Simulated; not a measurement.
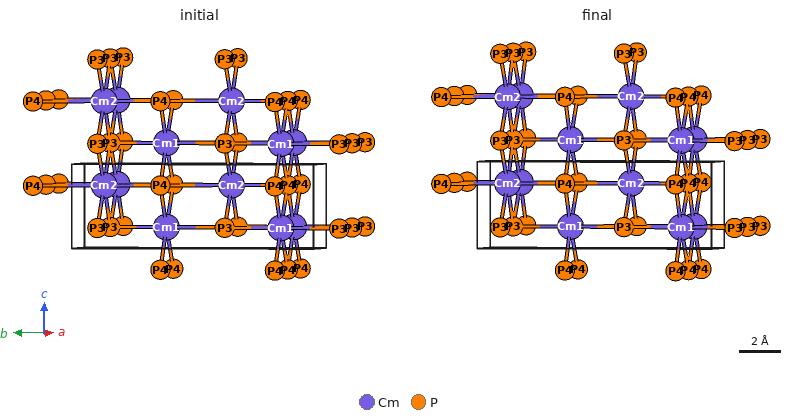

The structure of crystalline CmP (built on the CrB type) (coarse preliminary run) before (left) and after (right) a relaxation, at one scale.

Style: ball-and-stick. Shown: the conventional cell (2 times the calculation's cell), repeated 1 × 1 × 2 with one cell outlined, from a free direction. Lengths and directions refer to the drawn axes.

Case: volume 24.429 Å^3/atom.

All numbers below come from DFT PBEsol, scalar-relativistic, plane waves, PAW. (plane-wave cutoff 420 eV; k-point mesh 6 × 6 × 4; occupations gaussian; smearing width 0.05 eV; collinear spin; cell relaxed at fixed volume; force threshold 0.04 eV/Å; at most 40 steps)

> What changed between the two?

After 3 accepted moves (4 points after the start) the energy has fallen by 9.8 meV per atom. Largest force component: 0.21 eV/Å at the start, 0.0031 eV/Å at the end. Pressure: −3.94 GPa at the start and −6.59 GPa at the end. At 1 point the geometry stayed and the basis and grid were re-selected for the new cell (energy shift of less than 0.05 meV per atom at most each time). The largest moves relative to the cell, 0.084 Å, are those of P3 and P4. P3 goes along +b. Largest moves by element: P 0.084 Å, Cm 0.063 Å. The drawn cell changes at constant volume: a 3.893 → 3.902 Å (+0.2 %), b 12.086 → 11.703 Å (−3.2 %), c 4.154 → 4.279 Å (+3.0 %). Near-neighbour distances that change, for instance: Cm1–P3 3.776 → 3.567 Å, Cm1–P3 (another image) 2.807 → 2.865 Å, Cm1–P4 2.847 → 2.896 Å. The space group stays Cmcm (No. 63). The run may lie on a higher electronic state than the lowest, so the end point isn't shown to be the ground-state structure. The run took of the order of 2.3 core-minutes on a shared host.

Limits of the set-up: the k-point mesh is coarse for a cell with partly filled bands.
